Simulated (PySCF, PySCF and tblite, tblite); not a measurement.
**C₆H₁₂S: a path driven as ring inversion, and NMR exchange**

Aim: the barrier and rate of ring inversion in C₆H₁₂S (`SC1CCCCC1`), and what it does to NMR lines.

Computed with tblite 0.8.0 (tight binding) and PySCF 2.14.0 (DFT, with response routines of our own); each step states its level. Atoms count from 0 throughout.

## 1. The starting structure

19 atoms, charge 0, multiplicity 1; geometry from: force field or distance geometry start.

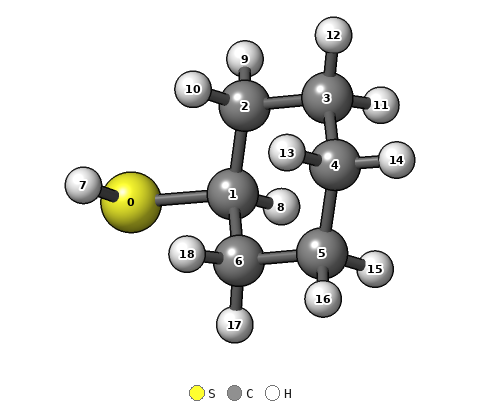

The starting geometry (sulfur yellow, carbon grey, hydrogen white), atoms numbered.

## 2. GFN2-xTB relaxation, start minimum

What the job is given:

```
{"job": {"xc": "GFN2-xTB", "basis": "xTB", "kind": "relax"}, "charge": 0, "multiplicity": 1}
S      3.006200    -0.027100    -0.144200
C      1.254400    -0.091000     0.397700
C      0.584400     1.249300     0.167100
C     -0.900600     1.209900     0.553200
C     -1.635900     0.063700    -0.135100
C     -0.952900    -1.278200     0.086100
C      0.527700    -1.230100    -0.314100
H      2.750400     0.232000    -1.431900
H      1.277400    -0.304500     1.485500
H      1.067500     2.042700     0.743700
H      0.640800     1.531200    -0.897400
H     -0.983800     1.068300     1.649600
H     -1.384600     2.158700     0.329100
H     -1.674700     0.270900    -1.221700
H     -2.672400     0.025800     0.218100
H     -1.033600    -1.551300     1.159700
H     -1.460200    -2.054200    -0.481600
H      0.988100    -2.203900    -0.069800
H      0.592000    -1.103000    -1.393200
```

Launch:

```sh
> OMP_NUM_THREADS=1 python ens_run.py task.json out
```

The driver reads the study from task.json and runs its stages one after another.

What it wrote:

```text
step      E/eV     max force
  0    -604.94361    0.902
  1    -604.97536    0.239
  2    -604.98087    0.194
  3    -604.98824    0.140
  4    -604.99004    0.118
  5    -604.99219    0.083
  6    -604.99305    0.069
  7    -604.99404    0.098
  8    -604.99497    0.091
  9    -604.99605    0.080
 10    -604.99704    0.087
 11    -604.99816    0.095
 12    -604.99946    0.136
 13    -605.00084    0.128
 14    -605.00187    0.073
 15    -605.00246    0.055
 16    -605.00281    0.047
 17    -605.00307    0.042
 18    -605.00324    0.028
 19    -605.00335    0.022
 20    -605.00343    0.023
 21    -605.00350    0.021
 22    -605.00356    0.019
 23    -605.00361    0.019
 24    -605.00367    0.020
 25    -605.00374    0.028
 26    -605.00381    0.024
 27    -605.00386    0.020
 28    -605.00389    0.013
 29    -605.00393    0.014
 30    -605.00396    0.019
 31    -605.00398    0.018
 32    -605.00400    0.015
 33    -605.00401    0.013
 34    -605.00403    0.009
 35    -605.00405    0.010
 36    -605.00406    0.012
 37    -605.00408    0.012
 38    -605.00410    0.015
 39    -605.00413    0.014
 40    -605.00415    0.013
 41    -605.00417    0.013
 42    -605.00419    0.013
 43    -605.00421    0.014
 44    -605.00423    0.009
 45    -605.00423    0.006
 46    -605.00424    0.005
 47    -605.00424    0.005
 48    -605.00425    0.006
 49    -605.00425    0.005
 50    -605.00425    0.005
 51    -605.00426    0.004
 52    -605.00426    0.004
 53    -605.00426    0.002
```

The energy fell by 0.061 eV, and the atoms moved 0.05 Å (root mean square).

## 3. Relaxed scan, ring torsion 1 driven

What the job is given:

```
{"job": {"xc": "GFN2-xTB", "basis": "xTB", "coordinate": [["t", [1, 2, 3, 4], 1.0]], "kind": "drive"}, "charge": 0, "multiplicity": 1}
S      3.004416    -0.038184    -0.071641
C      1.230432    -0.091888     0.392472
C      0.557154     1.248410     0.135059
C     -0.903362     1.191218     0.578603
C     -1.638924     0.068002    -0.146584
C     -0.952110    -1.270651     0.108258
C      0.508374    -1.216244    -0.335792
H      2.801757     0.213046    -1.363656
H      1.255597    -0.297420     1.466165
H      1.085580     2.038670     0.671833
H      0.605098     1.476925    -0.933432
H     -0.947551     1.017580     1.656231
H     -1.385454     2.148936     0.373399
H     -1.647047     0.273070    -1.219796
H     -2.675586     0.023642     0.192628
H     -0.997266    -1.504974     1.174302
H     -1.469003    -2.066127    -0.431912
H      1.002479    -2.168117    -0.131728
H      0.555610    -1.036642    -1.413610
```

What it wrote:

```text
point  coordinate     E/eV
  0    -44.000     -604.94926
  1    -30.100     -604.82198
  2    -15.600     -604.67442
  3     -0.700     -604.56095
  4     14.500     -604.52798
  5     29.400     -604.57973
  6     43.900     -604.67495
  7     57.800     -604.75043
```

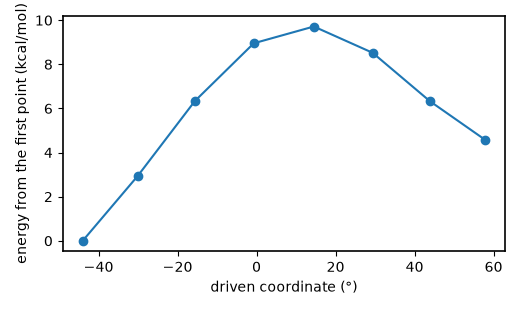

Energy along the scan.

## 4. Relaxed scan, ring torsion 4 driven

What the job is given:

```
{"job": {"xc": "GFN2-xTB", "basis": "xTB", "coordinate": [["t", [4, 5, 6, 1], 1.0]], "kind": "drive"}, "charge": 0, "multiplicity": 1}
S      2.740627     0.315713    -0.754498
C      1.345061    -0.186156     0.329400
C      0.530248     1.025534     0.792218
C     -0.681918     1.237490    -0.107246
C     -1.654283     0.057356     0.013598
C     -0.910297    -1.259239     0.273247
C      0.472142    -1.227202    -0.371303
H      1.987663     0.894712    -1.688134
H      1.856003    -0.635267     1.184539
H      0.188606     0.859982     1.816275
H      1.163204     1.914745     0.798026
H     -1.187654     2.165467     0.163309
H     -0.346914     1.342849    -1.141830
H     -2.236337    -0.020647    -0.906465
H     -2.356683     0.239288     0.828757
H     -0.794937    -1.422811     1.346532
H     -1.485648    -2.096105    -0.124994
H      0.949426    -2.206474    -0.312384
H      0.365811    -0.978105    -1.429478
```

What it wrote:

```text
point  coordinate     E/eV
  0     53.700     -604.72600
  1     40.000     -604.63781
  2     26.000     -604.55502
  3     11.600     -604.51577
  4     -2.800     -604.54326
  5    -17.300     -604.65515
  6    -31.100     -604.79145
  7    -44.500     -604.90246
  8    -57.200     -604.93729
```

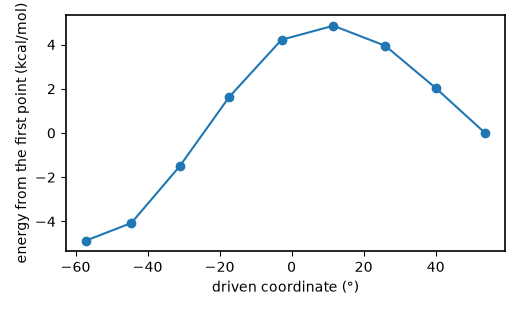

Energy along the scan.

## 5. Nudged elastic band, leg 1

What the job is given:

```
{"job": {"xc": "GFN2-xTB", "basis": "xTB", "kind": "neb"}, "charge": 0, "multiplicity": 1}
S      3.004416    -0.038184    -0.071641
C      1.230432    -0.091888     0.392472
C      0.557154     1.248410     0.135059
C     -0.903362     1.191218     0.578603
C     -1.638924     0.068002    -0.146584
C     -0.952110    -1.270651     0.108258
C      0.508374    -1.216244    -0.335792
H      2.801757     0.213046    -1.363656
H      1.255597    -0.297420     1.466165
H      1.085580     2.038670     0.671833
H      0.605098     1.476925    -0.933432
H     -0.947551     1.017580     1.656231
H     -1.385454     2.148936     0.373399
H     -1.647047     0.273070    -1.219796
H     -2.675586     0.023642     0.192628
H     -0.997266    -1.504974     1.174302
H     -1.469003    -2.066127    -0.431912
H      1.002479    -2.168117    -0.131728
H      0.555610    -1.036642    -1.413610
```

What it wrote:

```text
image   E - E0 / eV
  0       0.0000
  1       0.1320
  2       0.3571
  3       0.4788
  4       0.3902
  5       0.2680
  6       0.2353
```

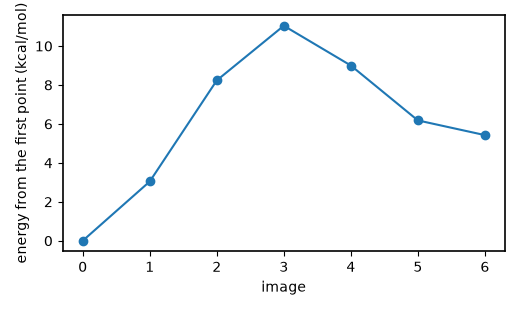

Energy along the band.

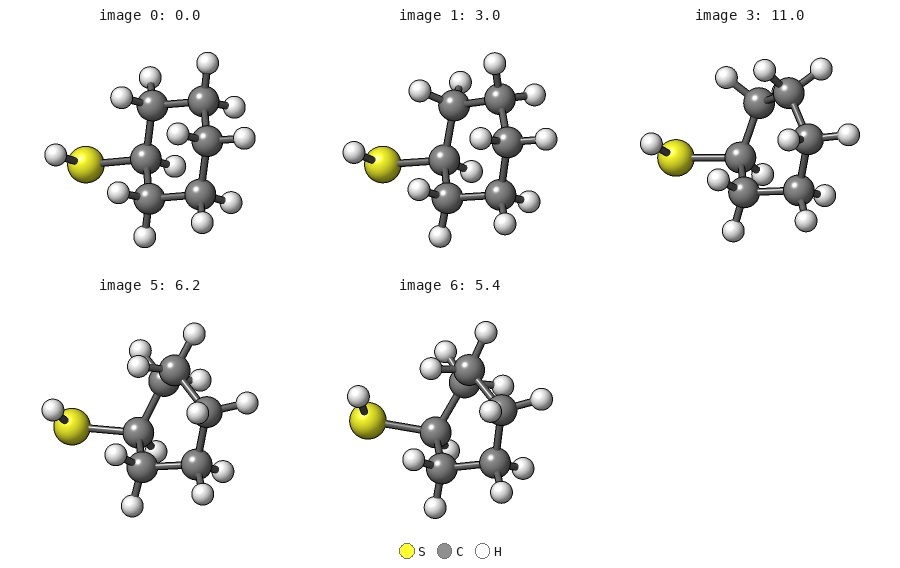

Images along the band, with energies in kcal/mol.

## 6. Saddle search, leg 1

What the job is given:

```
{"job": {"xc": "GFN2-xTB", "basis": "xTB", "kind": "saddle"}, "charge": 0, "multiplicity": 1}
S      2.977820     0.012806    -0.396627
C      1.291187    -0.180349     0.310543
C      0.602833     1.179201     0.501588
C     -0.899122     1.280973     0.143330
C     -1.688071    -0.025420    -0.078912
C     -0.890010    -1.293209     0.198674
C      0.469540    -1.181314    -0.480537
H      2.600467     0.361587    -1.625557
H      1.509137    -0.620833     1.287656
H      0.734610     1.469193     1.545080
H      1.134634     1.925679    -0.091824
H     -1.381094     1.848371     0.940674
H     -0.992747     1.885628    -0.760404
H     -2.019418    -0.063605    -1.118952
H     -2.585332    -0.019476     0.542271
H     -0.748691    -1.433067     1.272448
H     -1.440693    -2.155939    -0.181007
H      0.986319    -2.142388    -0.495412
H      0.338629    -0.847840    -1.513031
```

What it wrote:

```text
step      E/eV     max force
  0    -604.52545   0.0520
  1    -604.52785   0.0600
  2    -604.52808   0.0269
  3    -604.52814   0.0274
  4    -604.52796   0.0537
  5    -604.52815   0.0140
  6    -604.52817   0.0014
lowest wavenumbers (cm-1): -212.2 33.4 232.0 252.8 269.4 338.9
```

Point group C1; 1 imaginary mode, 212i cm⁻¹, carried by C3, H12, H11, C2. Steps downhill from it reached both ends.

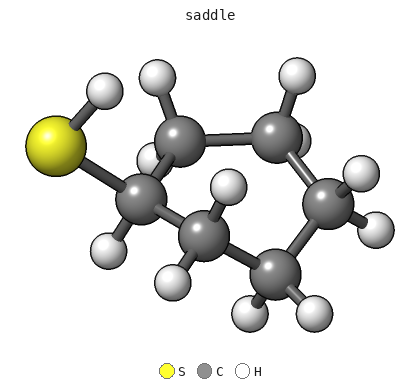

The saddle point.

## 7. Nudged elastic band, leg 2

What the job is given:

```
{"job": {"xc": "GFN2-xTB", "basis": "xTB", "kind": "neb"}, "charge": 0, "multiplicity": 1}
S      2.740627     0.315713    -0.754498
C      1.345061    -0.186156     0.329400
C      0.530248     1.025534     0.792218
C     -0.681918     1.237490    -0.107246
C     -1.654283     0.057356     0.013598
C     -0.910297    -1.259239     0.273247
C      0.472142    -1.227202    -0.371303
H      1.987663     0.894712    -1.688134
H      1.856003    -0.635267     1.184539
H      0.188606     0.859982     1.816275
H      1.163204     1.914745     0.798026
H     -1.187654     2.165467     0.163309
H     -0.346914     1.342849    -1.141830
H     -2.236337    -0.020647    -0.906465
H     -2.356683     0.239288     0.828757
H     -0.794937    -1.422811     1.346532
H     -1.485648    -2.096105    -0.124994
H      0.949426    -2.206474    -0.312384
H      0.365811    -0.978105    -1.429478
```

What it wrote:

```text
image   E - E0 / eV
  0       0.0000
  1       0.0919
  2       0.2397
  3       0.2294
  4       0.0734
  5      -0.0903
  6      -0.1712
```

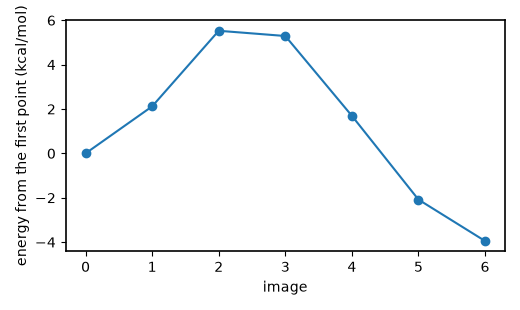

Energy along the band.

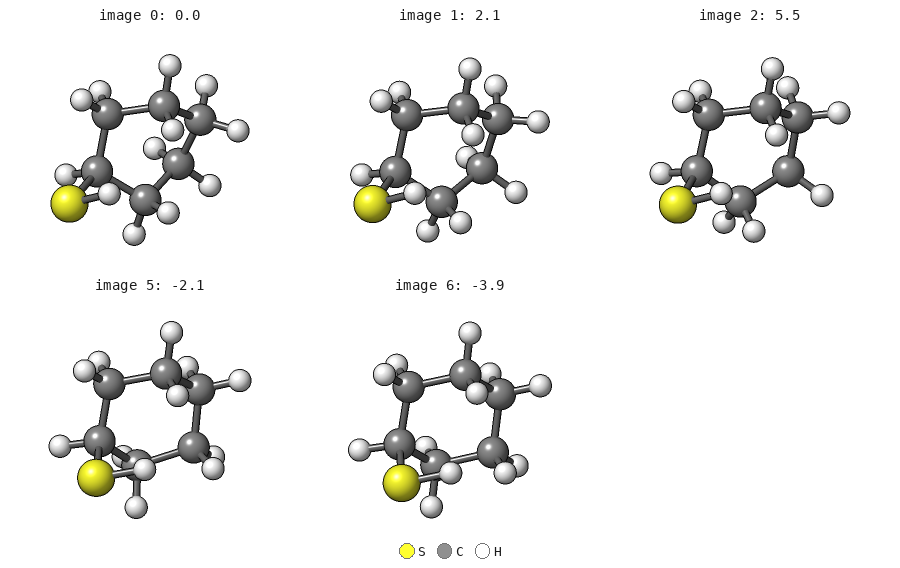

Images along the band, with energies in kcal/mol.

## 8. Saddle search, leg 2

What the job is given:

```
{"job": {"xc": "GFN2-xTB", "basis": "xTB", "kind": "saddle"}, "charge": 0, "multiplicity": 1}
S      2.612971     0.378463    -0.946755
C      1.372356    -0.119478     0.323809
C      0.549292     1.096160     0.732179
C     -0.672759     1.246935    -0.161698
C     -1.626640     0.100681     0.138133
C     -0.977701    -1.279160    -0.060045
C      0.560925    -1.319891    -0.194400
H      1.726520     0.868404    -1.812626
H      2.012913    -0.420869     1.157331
H      0.217811     0.970373     1.766263
H      1.179974     1.986441     0.689838
H     -1.165090     2.202274     0.031532
H     -0.380027     1.230623    -1.214333
H     -2.516493     0.180913    -0.488769
H     -1.953435     0.198268     1.175954
H     -1.282516    -1.923085     0.766620
H     -1.384761    -1.727858    -0.967381
H      0.918266    -2.216022     0.314488
H      0.808396    -1.453174    -1.250141
```

What it wrote:

```text
step      E/eV     max force
  0    -604.52935   0.0608
  1    -604.52276   0.0897
  2    -604.51835   0.1919
  3    -604.52125   0.0387
  4    -604.51998   0.0562
  5    -604.52050   0.0508
  6    -604.52160   0.0214
  7    -604.52211   0.0494
  8    -604.52201   0.0055
  9    -604.52239   0.0181
 10    -604.52219   0.0032
lowest wavenumbers (cm-1): -181.9 26.4 240.6 261.3 285.9 356.6
```

Point group C1; 1 imaginary mode, 182i cm⁻¹, carried by C6, C5, H18, H17. Steps downhill from it reached both ends.

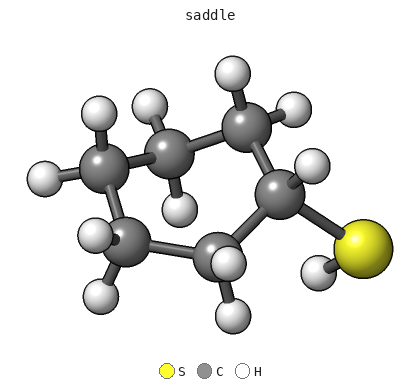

The saddle point.

## 9. Shieldings, start: PBE0/pcSseg-1

What the job is given:

```
{"job": {"kind": "nmr", "xc": "PBE0", "basis": "pcSseg-1", "pop": false}, "charge": 0, "multiplicity": 1}
S      3.004416    -0.038184    -0.071641
C      1.230432    -0.091888     0.392472
C      0.557154     1.248410     0.135059
C     -0.903362     1.191218     0.578603
C     -1.638924     0.068002    -0.146584
C     -0.952110    -1.270651     0.108258
C      0.508374    -1.216244    -0.335792
H      2.801757     0.213046    -1.363656
H      1.255597    -0.297420     1.466165
H      1.085580     2.038670     0.671833
H      0.605098     1.476925    -0.933432
H     -0.947551     1.017580     1.656231
H     -1.385454     2.148936     0.373399
H     -1.647047     0.273070    -1.219796
H     -2.675586     0.023642     0.192628
H     -0.997266    -1.504974     1.174302
H     -1.469003    -2.066127    -0.431912
H      1.002479    -2.168117    -0.131728
H      0.555610    -1.036642    -1.413610
```

What it wrote:

```text
coarse grid: 15584 points
cycle   1  E = -633.4995742978  dE =  7.401e-01  |g| = 3.871e-01  |ddm| = 3.814e+00
cycle   2  E = -633.4944526211  dE =  5.122e-03  |g| = 4.348e-01  |ddm| = 8.000e-01
cycle   3  E = -633.5428601586  dE = -4.841e-02  |g| = 5.666e-02  |ddm| = 4.278e-01
cycle   4  E = -633.5435351637  dE = -6.750e-04  |g| = 2.419e-02  |ddm| = 1.007e-01
cycle   5  E = -633.5436642167  dE = -1.291e-04  |g| = 6.355e-03  |ddm| = 3.075e-02
cycle   6  E = -633.5436727625  dE = -8.546e-06  |g| = 2.082e-03  |ddm| = 7.273e-03
final grid: 143464 points
cycle   7  E = -633.5913014055  dE = -7.038e-05  |g| = 9.762e-03  |ddm| = 4.452e-02
cycle   8  E = -633.5912852331  dE =  1.617e-05  |g| = 1.262e-02  |ddm| = 2.034e-02
cycle   9  E = -633.5913252517  dE = -4.002e-05  |g| = 9.578e-04  |ddm| = 1.253e-02
cycle  10  E = -633.5913254454  dE = -1.937e-07  |g| = 3.516e-04  |ddm| = 1.500e-03
cycle  11  E = -633.5913254752  dE = -2.986e-08  |g| = 6.656e-05  |ddm| = 3.765e-04
cycle  12  E = -633.5913254763  dE = -1.034e-09  |g| = 9.421e-06  |ddm| = 7.506e-05
cycle  13  E = -633.5913254763  dE = -1.990e-11  |g| = 2.036e-06  |ddm| = 1.699e-05
converged SCF energy = -633.5913254763

GIAO shielding tensors (ppm)
atom      isotropic    diamagn.    paramagn.     s11        s22        s33       span
  0 S      507.716    1054.908    -547.191    321.972    431.827    769.350    447.378
  1 C      140.804     247.118    -106.314    128.041    139.525    154.845     26.804
  2 C      142.072     247.384    -105.312    129.122    136.567    160.528     31.406
  3 C      155.100     246.942     -91.842    153.015    154.492    157.793      4.779
  4 C      157.402     246.980     -89.577    152.710    156.164    163.333     10.623
  5 C      155.102     246.936     -91.834    153.022    154.488    157.797      4.775
  6 C      142.075     247.382    -105.307    129.122    136.571    160.532     31.409
  7 H       30.367      30.011       0.356     24.038     29.093     37.968     13.930
  8 H       29.690      31.396      -1.706     25.333     29.789     33.949      8.616
  9 H       29.367      30.492      -1.125     24.213     29.345     34.543     10.330
 10 H       30.718      31.758      -1.040     26.769     30.961     34.423      7.655
 11 H       30.458      30.817      -0.359     26.686     28.527     36.160      9.474
 12 H       29.908      29.657       0.250     24.801     27.816     37.106     12.305
 13 H       30.673      30.762      -0.089     27.448     28.166     36.405      8.956
 14 H       30.044      29.425       0.619     25.272     27.621     37.238     11.966
 15 H       30.457      30.827      -0.370     26.685     28.527     36.160      9.475
 16 H       29.908      29.676       0.231     24.801     27.816     37.106     12.305
 17 H       29.367      30.504      -1.137     24.214     29.344     34.544     10.329
 18 H       30.718      31.769      -1.051     26.769     30.960     34.424      7.655
```

It took 41 s on 1 thread of Arm Neoverse N1, shared host; peak memory 0.86 GiB.

In short: HOMO -6.65 eV, LUMO 0.74 eV; dipole 2.03 D.

## 10. Shieldings, saddle of leg 2: PBE0/pcSseg-1

What the job is given:

```
{"job": {"kind": "nmr", "xc": "PBE0", "basis": "pcSseg-1", "pop": false}, "charge": 0, "multiplicity": 1}
S      2.699998     0.297225    -0.838200
C      1.346262    -0.104953     0.349561
C      0.545119     1.159204     0.660142
C     -0.734752     1.235016    -0.157708
C     -1.615932     0.065740     0.255050
C     -0.991011    -1.263736    -0.170105
C      0.554165    -1.317562    -0.178369
H      1.901582     0.750250    -1.803218
H      1.910326    -0.392073     1.239894
H      0.276834     1.157514     1.719936
H      1.173851     2.034544     0.486061
H     -1.241239     2.181685     0.037536
H     -0.514888     1.183251    -1.226404
H     -2.608177     0.152224    -0.191053
H     -1.740329     0.093265     1.339982
H     -1.374211    -2.051986     0.479538
H     -1.334426    -1.493951    -1.180526
H      0.875352    -2.194201     0.386094
H      0.871474    -1.491456    -1.208210
```

What it wrote:

```text
coarse grid: 15584 points
cycle   1  E = -633.4798030920  dE =  7.209e-01  |g| = 3.832e-01  |ddm| = 3.804e+00
cycle   2  E = -633.4770690783  dE =  2.734e-03  |g| = 4.207e-01  |ddm| = 7.915e-01
cycle   3  E = -633.5224616797  dE = -4.539e-02  |g| = 5.199e-02  |ddm| = 4.093e-01
cycle   4  E = -633.5230161237  dE = -5.544e-04  |g| = 2.178e-02  |ddm| = 8.721e-02
cycle   5  E = -633.5231217826  dE = -1.057e-04  |g| = 6.337e-03  |ddm| = 2.885e-02
cycle   6  E = -633.5231302037  dE = -8.421e-06  |g| = 2.107e-03  |ddm| = 7.143e-03
final grid: 143464 points
cycle   7  E = -633.5696047347  dE = -4.885e-05  |g| = 9.326e-03  |ddm| = 3.588e-02
cycle   8  E = -633.5695900523  dE =  1.468e-05  |g| = 1.205e-02  |ddm| = 1.944e-02
cycle   9  E = -633.5696265807  dE = -3.653e-05  |g| = 8.087e-04  |ddm| = 1.171e-02
cycle  10  E = -633.5696267152  dE = -1.345e-07  |g| = 3.098e-04  |ddm| = 1.205e-03
cycle  11  E = -633.5696267388  dE = -2.363e-08  |g| = 5.213e-05  |ddm| = 3.337e-04
cycle  12  E = -633.5696267395  dE = -6.205e-10  |g| = 1.036e-05  |ddm| = 6.229e-05
converged SCF energy = -633.5696267395

GIAO shielding tensors (ppm)
atom      isotropic    diamagn.    paramagn.     s11        s22        s33       span
  0 S      445.835    1055.280    -609.446    100.167    502.112    735.225    635.058
  1 C      149.520     244.692     -95.172    133.302    152.019    163.240     29.938
  2 C      145.412     246.140    -100.728    126.759    144.773    164.705     37.945
  3 C      165.038     246.971     -81.934    157.224    164.870    173.019     15.796
  4 C      160.015     246.589     -86.574    148.234    163.790    168.019     19.785
  5 C      166.167     244.258     -78.091    151.600    172.398    174.503     22.903
  6 C      155.365     243.988     -88.623    124.142    161.682    180.271     56.129
  7 H       29.208      30.243      -1.035     23.104     29.268     35.252     12.148
  8 H       28.870      30.520      -1.650     25.616     26.040     34.955      9.339
  9 H       29.829      30.826      -0.997     25.748     27.964     35.775     10.027
 10 H       29.520      30.589      -1.068     24.361     29.721     34.479     10.118
 11 H       30.235      29.823       0.413     24.954     27.794     37.958     13.004
 12 H       30.555      31.091      -0.535     26.836     29.609     35.221      8.385
 13 H       29.958      29.502       0.455     25.287     27.580     37.006     11.719
 14 H       30.717      30.693       0.024     26.603     28.511     37.036     10.433
 15 H       30.053      29.397       0.656     24.351     28.473     37.335     12.985
 16 H       29.970      29.794       0.176     24.391     29.004     36.514     12.123
 17 H       29.195      29.831      -0.635     23.731     28.891     34.964     11.234
 18 H       29.699      30.526      -0.827     23.125     31.813     34.159     11.034
```

Wall time 39 s (1 thread of Arm Neoverse N1, shared host); peak memory 0.87 GiB.

This run: HOMO -6.60 eV, LUMO 0.58 eV; dipole 2.04 D.

(Continued in part 2 of 2.)
